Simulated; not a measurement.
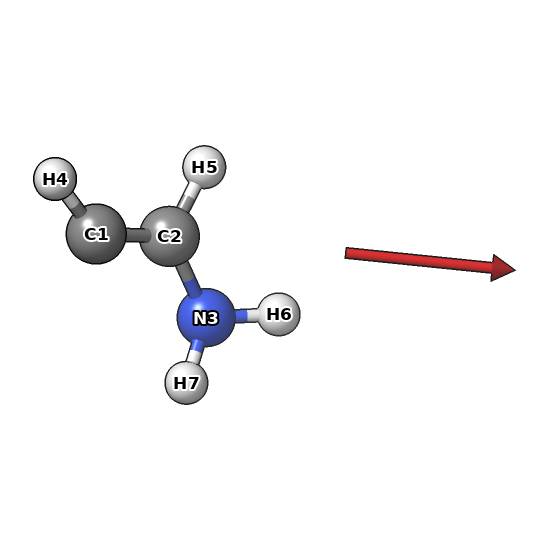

The arrow beside the molecule shows the direction of the dipole moment, from the negative to the positive end (its length means nothing). Charge 0, doublet. The geometry was computed by an optimisation with PBE0-D4/def2-TZVP. No frequency run is at hand to confirm it as a minimum. Method: UKS PBE0-D4/def2-TZVP.

### How large is the dipole moment?

1.58 D; it points from the side of H4 to the side of H6 (the outermost atoms at the two ends).

Cost: the PBE0-D4/def2-TZVP run behind this (7 atoms in its input) needed 14 s on 2 threads of Arm Neoverse V2. The host was shared, so the time is rough. The program was a development build.
